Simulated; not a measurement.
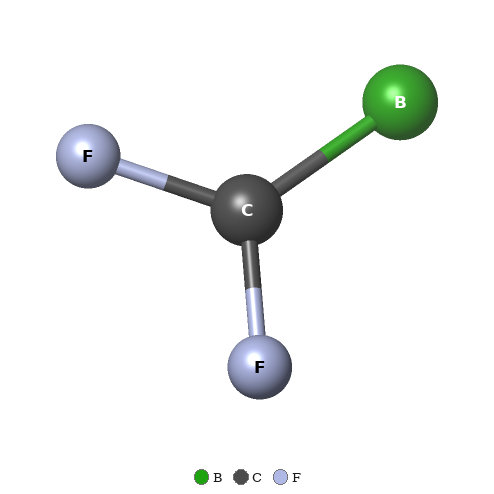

State: neutral, doublet. The geometry was computed by an optimisation with PBE0-D4/def2-TZVP. No frequency run is at hand to confirm it as a minimum. Level of theory: UKS PBE0-D4/def2-TZVPP.

**What is the HOMO energy (Kohn–Sham orbital)?**

−6.98 eV.

**Give the ⟨S²⟩ of the determinant at this level.**

1.054.

The determinant isn't a pure spin state (⟨S²⟩ up to 1.05).

Cost: the PBE0-D4/def2-TZVPP run behind this (4 atoms in its input) took 7.5 s of wall time on 2 threads of Arm Neoverse V2. The host was shared, so the time is rough. The program was a development build.
